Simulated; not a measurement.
# CH3Si2 (doublet): what the fields show

| atom | x (Å) | y (Å) | z (Å) |
| --- | --- | --- | --- |
| Si | 1.2227 | -2.4080 | 1.2267 |
| C | 0.5217 | -1.0741 | 0.5077 |
| Si | 0.1947 | 0.5153 | 0.0165 |
| H | 0.6450 | -3.7796 | 1.0335 |
| H | 0.6903 | 1.0997 | -1.2510 |
| H | -0.7355 | 1.4189 | 0.7320 |

Geometry: PBE0-D4/def2-TZVP.

Level of theory: UKS PBE0-D4/def2-TZVPP.

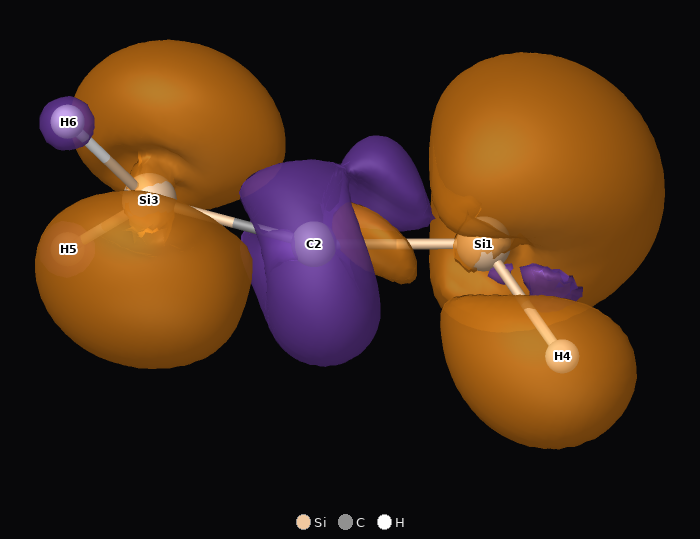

Figure 1. Isosurfaces of the spin density at +0.015 (orange) and −0.015 e/Å³ (purple), seen at an oblique angle.

Describe the spin distribution.

Answer. The unpaired spin (1 electron) lies mostly on Si1 (about 0.7), Si3 (about 0.3) and H4 (about 0.1), in electrons by Hirshfeld's partition, with opposite, polarisation-induced spin on C2.

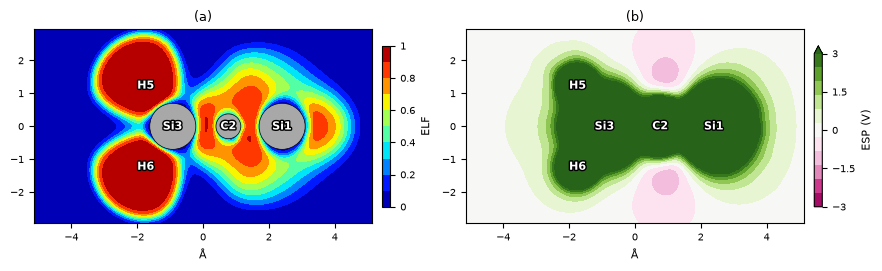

Figure 2. (a) electron localisation function; (b) electrostatic potential on the plane of atoms H5, Si3 and H6. Grey discs cover the atomic cores in the ELF map.

Read the bonding off the picture.

Answer. The plane passes through Si, C and H nuclei.
C–Si (1.67 Å): the ELF peaks at about 0.90 between the atoms, as expected for localised, covalent bonding.
Si–H (1.48 Å): the ELF climbs to about 1 towards the hydrogen, as it does in any bond to H.
In this plane, outside the dense part of the molecule, the potential is most negative (−1.1 V) near C2.

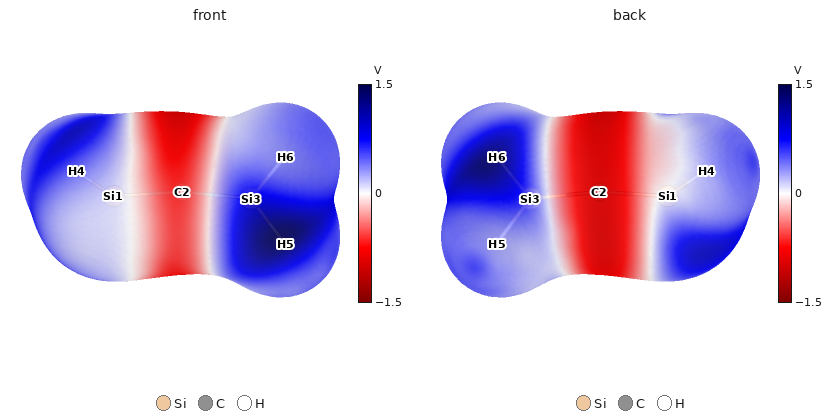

Figure 3. The molecular electrostatic potential painted on the density surface at 0.002 e/bohr³, seen from the front and from behind; red is negative and blue positive.

Which sites attract a positive test charge, and which a negative one?

Answer. A positive charge is drawn to the negative regions and a negative charge to the positive ones. The most negative region (about −1.0 V) lies over C2, the most positive (about +1.4 V) over Si3.

Time and hardware: a run of the PBE0-D4/def2-TZVPP calculation behind this (6 atoms in its input) took 7 s on 2 threads of Intel Xeon Platinum 8175M. Launch command: `dft run in.yaml --threads 2 --pin off --events-out ev --progress --plain --max-ram 4352MiB`. The host was shared, and the program was a development build.
